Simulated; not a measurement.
# Run report: GeHCl$_{2}$OF, molecular dynamics (part 1 of 3)

GeHCl$_{2}$OF, computed with RKS PBE/def2-SVP.

It belongs to a series of runs on one base structure; here: dynamics from the start.

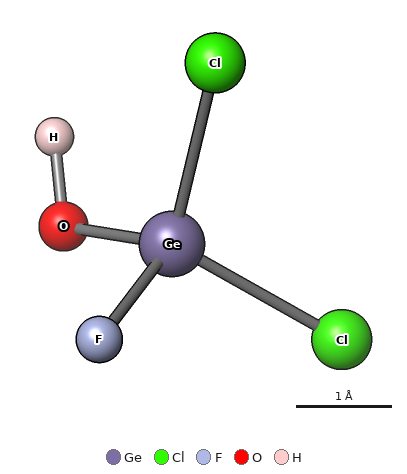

Fig. 1: The input geometry (ball-and-stick view, seen at a tilt). Sticks mark near contacts. Bond lengths as drawn: Cl–Ge 2.14 to 2.15 Å, F–Ge 1.74 Å, Ge–O 1.77 Å and H–O 0.98 Å.

### Input file
```yaml
crystal:
  periodic: [false, false, false]
  atoms:
    - { symbol: Ge, position_ang: [-0.053791, 0.014223, 0.032292] }
    - { symbol: Cl, position_ang: [0.002349, 0.021584, 2.183538] }
    - { symbol: F, position_ang: [1.575769, 0.011813, -0.569733] }
    - { symbol: Cl, position_ang: [-0.996542, 1.785246, -0.716681] }
    - { symbol: O, position_ang: [-0.836303, -1.450276, -0.573751] }
    - { symbol: H, position_ang: [-1.274883, -1.92539, 0.159236] }
basis:
  gaussian: { orbitals: def2-SVP }
hamiltonian:
  xc: pbe
md:
  timestep: 0.25
  n_steps: 166
  ensemble: nvt_nose_hoover
  temperature: 500.0
  initial_velocities: maxwell_boltzmann
  seed: 359706
```

Launched with:
```bash
dft run input.yaml --threads 2 --pin off --max-ram 3072MiB --backend cpu --events-out ev --progress --plain --runs-dir out
```

### The program's output
```
Engine: dft, aarch64-unknown-linux-gnu
Functional definition: PBE
  parameter kappa = 0.804
  parameter beta = 0.06672455060314922
  exchange = pbe_x(kappa = kappa, mu = beta*pi^2/3)
  correlation = pbe_c(beta = beta)
1090 factors; their error is unknown
mean field evaluation 1: about -86298.2895 eV, gradient 6.6e1 eV
mean field evaluation 2: about -86238.2728 eV, gradient 1.8e2 eV
mean field evaluation 4: about -86304.9965 eV, gradient 1.7e1 eV
mean field evaluation 8: about -86305.5671 eV, gradient 6.9e-2 eV
mean field evaluation 16: about -86305.5003 eV, gradient 2.7e-5 eV
mean field -86305.50025089 eV, -3171.6686342512 hartree, gradient 2.7e-5 eV, S^2 0.000000; 0 other end points of the search recorded, 0 dependent functions left out
the calculation of the forces begins
reference -86305.50027891 eV, -3171.6686352808 hartree; 42, 42 occupied and 59, 59 virtual orbitals, 1090 factors
md step     0: t =     0.00 fs  T =   500.0 K  F+E_penalty+E_count = -86305.50025089 eV  E_kin = 0.258520 eV  conserved = -86305.24173090 eV  (27 SCF iters)
these checks for a lower state are left out or cut short: starts, cluster_reference, orbital_swaps, neighbouring_geometries, increment
1090 factors; their error is unknown
mean field -86305.49926498 eV, -3171.6685980194 hartree, gradient 4.7e-5 eV, S^2 0.000000; 0 other end points of the search recorded, 0 dependent functions left out
the calculation of the forces begins
reference -86305.49929298 eV, -3171.6685990486 hartree; 42, 42 occupied and 59, 59 virtual orbitals, 1090 factors
md step     1: t =     0.25 fs  T =   498.1 K  F+E_penalty+E_count = -86305.49926498 eV  E_kin = 0.257545 eV  conserved = -86305.24171983 eV  (27 SCF iters)
[... from here on the SCF iterations and repeated set-up lines of each step are left out, up to the last step ...]
md step     2: t =     0.50 fs  T =   492.6 K  F+E_penalty+E_count = -86305.49639758 eV  E_kin = 0.254704 eV  conserved = -86305.24169330 eV  (27 SCF iters)
md step     3: t =     0.75 fs  T =   484.3 K  F+E_penalty+E_count = -86305.49205198 eV  E_kin = 0.250398 eV  conserved = -86305.24165364 eV  (27 SCF iters)
md step     4: t =     1.00 fs  T =   474.3 K  F+E_penalty+E_count = -86305.48683528 eV  E_kin = 0.245230 eV  conserved = -86305.24160568 eV  (27 SCF iters)
md step     5: t =     1.25 fs  T =   464.0 K  F+E_penalty+E_count = -86305.48148199 eV  E_kin = 0.239926 eV  conserved = -86305.24155651 eV  (27 SCF iters)
md step     6: t =     1.50 fs  T =   455.0 K  F+E_penalty+E_count = -86305.47674465 eV  E_kin = 0.235231 eV  conserved = -86305.24151423 eV  (27 SCF iters)
md step     7: t =     1.75 fs  T =   448.3 K  F+E_penalty+E_count = -86305.47326951 eV  E_kin = 0.231785 eV  conserved = -86305.24148637 eV  (27 SCF iters)
md step     8: t =     2.00 fs  T =   444.9 K  F+E_penalty+E_count = -86305.47148198 eV  E_kin = 0.230007 eV  conserved = -86305.24147790 eV  (27 SCF iters)
md step     9: t =     2.25 fs  T =   444.9 K  F+E_penalty+E_count = -86305.47150879 eV  E_kin = 0.230023 eV  conserved = -86305.24149057 eV  (27 SCF iters)
md step    10: t =     2.50 fs  T =   448.0 K  F+E_penalty+E_count = -86305.47315430 eV  E_kin = 0.231638 eV  conserved = -86305.24152187 eV  (27 SCF iters)
md step    11: t =     2.75 fs  T =   453.3 K  F+E_penalty+E_count = -86305.47593879 eV  E_kin = 0.234381 eV  conserved = -86305.24156594 eV  (27 SCF iters)
md step    12: t =     3.00 fs  T =   459.5 K  F+E_penalty+E_count = -86305.47918789 eV  E_kin = 0.237583 eV  conserved = -86305.24161480 eV  (27 SCF iters)
md step    13: t =     3.25 fs  T =   465.2 K  F+E_penalty+E_count = -86305.48215274 eV  E_kin = 0.240505 eV  conserved = -86305.24166051 eV  (27 SCF iters)
md step    14: t =     3.50 fs  T =   468.9 K  F+E_penalty+E_count = -86305.48413307 eV  E_kin = 0.242452 eV  conserved = -86305.24169637 eV  (27 SCF iters)
md step    15: t =     3.75 fs  T =   469.8 K  F+E_penalty+E_count = -86305.48458037 eV  E_kin = 0.242881 eV  conserved = -86305.24171812 eV  (27 SCF iters)
md step    16: t =     4.00 fs  T =   467.0 K  F+E_penalty+E_count = -86305.48316517 eV  E_kin = 0.241463 eV  conserved = -86305.24172416 eV  (27 SCF iters)
md step    17: t =     4.25 fs  T =   460.5 K  F+E_penalty+E_count = -86305.47980323 eV  E_kin = 0.238113 eV  conserved = -86305.24171529 eV  (27 SCF iters)
md step    18: t =     4.50 fs  T =   450.6 K  F+E_penalty+E_count = -86305.47464453 eV  E_kin = 0.232979 eV  conserved = -86305.24169407 eV  (28 SCF iters)
md step    19: t =     4.75 fs  T =   437.9 K  F+E_penalty+E_count = -86305.46803435 eV  E_kin = 0.226403 eV  conserved = -86305.24166417 eV  (28 SCF iters)
md step    20: t =     5.00 fs  T =   423.3 K  F+E_penalty+E_count = -86305.46045717 eV  E_kin = 0.218864 eV  conserved = -86305.24162932 eV  (28 SCF iters)
md step    21: t =     5.25 fs  T =   407.9 K  F+E_penalty+E_count = -86305.45247537 eV  E_kin = 0.210923 eV  conserved = -86305.24159365 eV  (28 SCF iters)
md step    22: t =     5.50 fs  T =   392.9 K  F+E_penalty+E_count = -86305.44466784 eV  E_kin = 0.203153 eV  conserved = -86305.24156029 eV  (28 SCF iters)
md step    23: t =     5.75 fs  T =   379.3 K  F+E_penalty+E_count = -86305.43757728 eV  E_kin = 0.196096 eV  conserved = -86305.24153191 eV  (28 SCF iters)
md step    24: t =     6.00 fs  T =   367.9 K  F+E_penalty+E_count = -86305.43166622 eV  E_kin = 0.190211 eV  conserved = -86305.24151053 eV  (28 SCF iters)
md step    25: t =     6.25 fs  T =   359.4 K  F+E_penalty+E_count = -86305.42728371 eV  E_kin = 0.185848 eV  conserved = -86305.24149750 eV  (28 SCF iters)
md step    26: t =     6.50 fs  T =   354.4 K  F+E_penalty+E_count = -86305.42464254 eV  E_kin = 0.183217 eV  conserved = -86305.24149361 eV  (27 SCF iters)
md step    27: t =     6.75 fs  T =   352.7 K  F+E_penalty+E_count = -86305.42380623 eV  E_kin = 0.182382 eV  conserved = -86305.24149905 eV  (27 SCF iters)
md step    28: t =     7.00 fs  T =   354.4 K  F+E_penalty+E_count = -86305.42468541 eV  E_kin = 0.183255 eV  conserved = -86305.24151351 eV  (27 SCF iters)
md step    29: t =     7.25 fs  T =   359.0 K  F+E_penalty+E_count = -86305.42704350 eV  E_kin = 0.185598 eV  conserved = -86305.24153608 eV  (27 SCF iters)
md step    30: t =     7.50 fs  T =   365.6 K  F+E_penalty+E_count = -86305.43051176 eV  E_kin = 0.189047 eV  conserved = -86305.24156527 eV  (27 SCF iters)
md step    31: t =     7.75 fs  T =   373.5 K  F+E_penalty+E_count = -86305.43461453 eV  E_kin = 0.193126 eV  conserved = -86305.24159889 eV  (27 SCF iters)
md step    32: t =     8.00 fs  T =   381.6 K  F+E_penalty+E_count = -86305.43880505 eV  E_kin = 0.197292 eV  conserved = -86305.24163416 eV  (27 SCF iters)
md step    33: t =     8.25 fs  T =   388.7 K  F+E_penalty+E_count = -86305.44251187 eV  E_kin = 0.200977 eV  conserved = -86305.24166772 eV  (27 SCF iters)
md step    34: t =     8.50 fs  T =   393.9 K  F+E_penalty+E_count = -86305.44519404 eV  E_kin = 0.203644 eV  conserved = -86305.24169535 eV  (27 SCF iters)
md step    35: t =     8.75 fs  T =   396.2 K  F+E_penalty+E_count = -86305.44640390 eV  E_kin = 0.204849 eV  conserved = -86305.24171330 eV  (27 SCF iters)
md step    36: t =     9.00 fs  T =   395.1 K  F+E_penalty+E_count = -86305.44584834 eV  E_kin = 0.204302 eV  conserved = -86305.24171810 eV  (27 SCF iters)
md step    37: t =     9.25 fs  T =   390.5 K  F+E_penalty+E_count = -86305.44344235 eV  E_kin = 0.201921 eV  conserved = -86305.24170749 eV  (27 SCF iters)
md step    38: t =     9.50 fs  T =   382.7 K  F+E_penalty+E_count = -86305.43934286 eV  E_kin = 0.197862 eV  conserved = -86305.24168118 eV  (27 SCF iters)
md step    39: t =     9.75 fs  T =   372.4 K  F+E_penalty+E_count = -86305.43395162 eV  E_kin = 0.192525 eV  conserved = -86305.24164140 eV  (27 SCF iters)
md step    40: t =    10.00 fs  T =   360.7 K  F+E_penalty+E_count = -86305.42787883 eV  E_kin = 0.186516 eV  conserved = -86305.24159313 eV  (28 SCF iters)
md step    41: t =    10.25 fs  T =   349.2 K  F+E_penalty+E_count = -86305.42186532 eV  E_kin = 0.180567 eV  conserved = -86305.24154358 eV  (27 SCF iters)
md step    42: t =    10.50 fs  T =   339.3 K  F+E_penalty+E_count = -86305.41667109 eV  E_kin = 0.175430 eV  conserved = -86305.24150102 eV  (27 SCF iters)
md step    43: t =    10.75 fs  T =   332.2 K  F+E_penalty+E_count = -86305.41294836 eV  E_kin = 0.171751 eV  conserved = -86305.24147312 eV  (27 SCF iters)
md step    44: t =    11.00 fs  T =   328.7 K  F+E_penalty+E_count = -86305.41112461 eV  E_kin = 0.169951 eV  conserved = -86305.24146516 eV  (27 SCF iters)
md step    45: t =    11.25 fs  T =   329.1 K  F+E_penalty+E_count = -86305.41132238 eV  E_kin = 0.170152 eV  conserved = -86305.24147869 eV  (27 SCF iters)
md step    46: t =    11.50 fs  T =   333.0 K  F+E_penalty+E_count = -86305.41333540 eV  E_kin = 0.172150 eV  conserved = -86305.24151120 eV  (27 SCF iters)
md step    47: t =    11.75 fs  T =   339.3 K  F+E_penalty+E_count = -86305.41666706 eV  E_kin = 0.175455 eV  conserved = -86305.24155670 eV  (27 SCF iters)
md step    48: t =    12.00 fs  T =   346.9 K  F+E_penalty+E_count = -86305.42062134 eV  E_kin = 0.179378 eV  conserved = -86305.24160711 eV  (27 SCF iters)
md step    49: t =    12.25 fs  T =   354.2 K  F+E_penalty+E_count = -86305.42442486 eV  E_kin = 0.183155 eV  conserved = -86305.24165451 eV  (27 SCF iters)
md step    50: t =    12.50 fs  T =   359.9 K  F+E_penalty+E_count = -86305.42735136 eV  E_kin = 0.186066 eV  conserved = -86305.24169205 eV  (27 SCF iters)
md step    51: t =    12.75 fs  T =   362.7 K  F+E_penalty+E_count = -86305.42882658 eV  E_kin = 0.187541 eV  conserved = -86305.24171540 eV  (27 SCF iters)
md step    52: t =    13.00 fs  T =   362.1 K  F+E_penalty+E_count = -86305.42849624 eV  E_kin = 0.187226 eV  conserved = -86305.24172293 eV  (27 SCF iters)
md step    53: t =    13.25 fs  T =   357.8 K  F+E_penalty+E_count = -86305.42625279 eV  E_kin = 0.185014 eV  conserved = -86305.24171541 eV  (27 SCF iters)
md step    54: t =    13.50 fs  T =   350.1 K  F+E_penalty+E_count = -86305.42222477 eV  E_kin = 0.181030 eV  conserved = -86305.24169551 eV  (27 SCF iters)
md step    55: t =    13.75 fs  T =   339.6 K  F+E_penalty+E_count = -86305.41673763 eV  E_kin = 0.175596 eV  conserved = -86305.24166677 eV  (27 SCF iters)
md step    56: t =    14.00 fs  T =   327.2 K  F+E_penalty+E_count = -86305.41025829 eV  E_kin = 0.169175 eV  conserved = -86305.24163296 eV  (27 SCF iters)
md step    57: t =    14.25 fs  T =   313.9 K  F+E_penalty+E_count = -86305.40333404 eV  E_kin = 0.162309 eV  conserved = -86305.24159812 eV  (27 SCF iters)
md step    58: t =    14.50 fs  T =   300.9 K  F+E_penalty+E_count = -86305.39653187 eV  E_kin = 0.155564 eV  conserved = -86305.24156536 eV  (27 SCF iters)
md step    59: t =    14.75 fs  T =   289.1 K  F+E_penalty+E_count = -86305.39038645 eV  E_kin = 0.149470 eV  conserved = -86305.24153731 eV  (27 SCF iters)
md step    60: t =    15.00 fs  T =   279.4 K  F+E_penalty+E_count = -86305.38535699 eV  E_kin = 0.144485 eV  conserved = -86305.24151592 eV  (27 SCF iters)
md step    61: t =    15.25 fs  T =   272.6 K  F+E_penalty+E_count = -86305.38179469 eV  E_kin = 0.140960 eV  conserved = -86305.24150251 eV  (28 SCF iters)
md step    62: t =    15.50 fs  T =   269.1 K  F+E_penalty+E_count = -86305.37992046 eV  E_kin = 0.139114 eV  conserved = -86305.24149783 eV  (27 SCF iters)
md step    63: t =    15.75 fs  T =   268.9 K  F+E_penalty+E_count = -86305.37981214 eV  E_kin = 0.139026 eV  conserved = -86305.24150211 eV  (27 SCF iters)
md step    64: t =    16.00 fs  T =   272.0 K  F+E_penalty+E_count = -86305.38140048 eV  E_kin = 0.140627 eV  conserved = -86305.24151508 eV  (27 SCF iters)
md step    65: t =    16.25 fs  T =   277.9 K  F+E_penalty+E_count = -86305.38447367 eV  E_kin = 0.143706 eV  conserved = -86305.24153596 eV  (26 SCF iters)
md step    66: t =    16.50 fs  T =   286.1 K  F+E_penalty+E_count = -86305.38869045 eV  E_kin = 0.147924 eV  conserved = -86305.24156342 eV  (27 SCF iters)
md step    67: t =    16.75 fs  T =   295.6 K  F+E_penalty+E_count = -86305.39360234 eV  E_kin = 0.152833 eV  conserved = -86305.24159585 eV  (27 SCF iters)
md step    68: t =    17.00 fs  T =   305.4 K  F+E_penalty+E_count = -86305.39868407 eV  E_kin = 0.157912 eV  conserved = -86305.24163026 eV  (27 SCF iters)
md step    69: t =    17.25 fs  T =   314.5 K  F+E_penalty+E_count = -86305.40337596 eV  E_kin = 0.162604 eV  conserved = -86305.24166373 eV  (27 SCF iters)
md step    70: t =    17.50 fs  T =   321.8 K  F+E_penalty+E_count = -86305.40713313 eV  E_kin = 0.166368 eV  conserved = -86305.24169299 eV  (27 SCF iters)
md step    71: t =    17.75 fs  T =   326.3 K  F+E_penalty+E_count = -86305.40948106 eV  E_kin = 0.168731 eV  conserved = -86305.24171400 eV  (27 SCF iters)
md step    72: t =    18.00 fs  T =   327.5 K  F+E_penalty+E_count = -86305.41007476 eV  E_kin = 0.169353 eV  conserved = -86305.24172354 eV  (27 SCF iters)
md step    73: t =    18.25 fs  T =   325.1 K  F+E_penalty+E_count = -86305.40875111 eV  E_kin = 0.168072 eV  conserved = -86305.24171908 eV  (27 SCF iters)
md step    74: t =    18.50 fs  T =   319.0 K  F+E_penalty+E_count = -86305.40556773 eV  E_kin = 0.164947 eV  conserved = -86305.24169962 eV  (27 SCF iters)
md step    75: t =    18.75 fs  T =   310.0 K  F+E_penalty+E_count = -86305.40081699 eV  E_kin = 0.160268 eV  conserved = -86305.24166632 eV  (27 SCF iters)
md step    76: t =    19.00 fs  T =   298.9 K  F+E_penalty+E_count = -86305.39500694 eV  E_kin = 0.154540 eV  conserved = -86305.24162279 eV  (27 SCF iters)
md step    77: t =    19.25 fs  T =   287.1 K  F+E_penalty+E_count = -86305.38880450 eV  E_kin = 0.148423 eV  conserved = -86305.24157486 eV  (27 SCF iters)
md step    78: t =    19.50 fs  T =   275.9 K  F+E_penalty+E_count = -86305.38294452 eV  E_kin = 0.142644 eV  conserved = -86305.24152988 eV  (27 SCF iters)
md step    79: t =    19.75 fs  T =   266.7 K  F+E_penalty+E_count = -86305.37811706 eV  E_kin = 0.137888 eV  conserved = -86305.24149526 eV  (27 SCF iters)
md step    80: t =    20.00 fs  T =   260.5 K  F+E_penalty+E_count = -86305.37485338 eV  E_kin = 0.134678 eV  conserved = -86305.24147700 eV  (27 SCF iters)
md step    81: t =    20.25 fs  T =   257.8 K  F+E_penalty+E_count = -86305.37343456 eV  E_kin = 0.133294 eV  conserved = -86305.24147819 eV  (27 SCF iters)
md step    82: t =    20.50 fs  T =   258.6 K  F+E_penalty+E_count = -86305.37384384 eV  E_kin = 0.133720 eV  conserved = -86305.24149833 eV  (28 SCF iters)
md step    83: t =    20.75 fs  T =   262.4 K  F+E_penalty+E_count = -86305.37577370 eV  E_kin = 0.135653 eV  conserved = -86305.24153347 eV  (27 SCF iters)
md step    84: t =    21.00 fs  T =   268.0 K  F+E_penalty+E_count = -86305.37868582 eV  E_kin = 0.138561 eV  conserved = -86305.24157716 eV  (27 SCF iters)
md step    85: t =    21.25 fs  T =   274.2 K  F+E_penalty+E_count = -86305.38190902 eV  E_kin = 0.141781 eV  conserved = -86305.24162198 eV  (27 SCF iters)
md step    86: t =    21.50 fs  T =   279.7 K  F+E_penalty+E_count = -86305.38475295 eV  E_kin = 0.144629 eV  conserved = -86305.24166105 eV  (27 SCF iters)
md step    87: t =    21.75 fs  T =   283.4 K  F+E_penalty+E_count = -86305.38661407 eV  E_kin = 0.146506 eV  conserved = -86305.24168925 eV  (27 SCF iters)
md step    88: t =    22.00 fs  T =   284.3 K  F+E_penalty+E_count = -86305.38705599 eV  E_kin = 0.146979 eV  conserved = -86305.24170372 eV  (27 SCF iters)
md step    89: t =    22.25 fs  T =   282.0 K  F+E_penalty+E_count = -86305.38585479 eV  E_kin = 0.145824 eV  conserved = -86305.24170404 eV  (27 SCF iters)
md step    90: t =    22.50 fs  T =   276.6 K  F+E_penalty+E_count = -86305.38300822 eV  E_kin = 0.143037 eV  conserved = -86305.24169161 eV  (27 SCF iters)
md step    91: t =    22.75 fs  T =   268.5 K  F+E_penalty+E_count = -86305.37871515 eV  E_kin = 0.138812 eV  conserved = -86305.24166916 eV  (27 SCF iters)
md step    92: t =    23.00 fs  T =   258.2 K  F+E_penalty+E_count = -86305.37333395 eV  E_kin = 0.133506 eV  conserved = -86305.24163993 eV  (27 SCF iters)
md step    93: t =    23.25 fs  T =   246.7 K  F+E_penalty+E_count = -86305.36733075 eV  E_kin = 0.127579 eV  conserved = -86305.24160768 eV  (27 SCF iters)
md step    94: t =    23.50 fs  T =   235.1 K  F+E_penalty+E_count = -86305.36122368 eV  E_kin = 0.121548 eV  conserved = -86305.24157560 eV  (27 SCF iters)
md step    95: t =    23.75 fs  T =   224.2 K  F+E_penalty+E_count = -86305.35553164 eV  E_kin = 0.115927 eV  conserved = -86305.24154621 eV  (27 SCF iters)
md step    96: t =    24.00 fs  T =   215.1 K  F+E_penalty+E_count = -86305.35073029 eV  E_kin = 0.111191 eV  conserved = -86305.24152179 eV  (27 SCF iters)
md step    97: t =    24.25 fs  T =   208.4 K  F+E_penalty+E_count = -86305.34721609 eV  E_kin = 0.107735 eV  conserved = -86305.24150392 eV  (27 SCF iters)
```

The PBE/def2-SVP dynamics run behind this (6 atoms in its input) took 4 min (wall time) on 2 threads of Arm Neoverse V2, with a peak memory of 0.14 GiB. The host was shared, and the program was a development build.
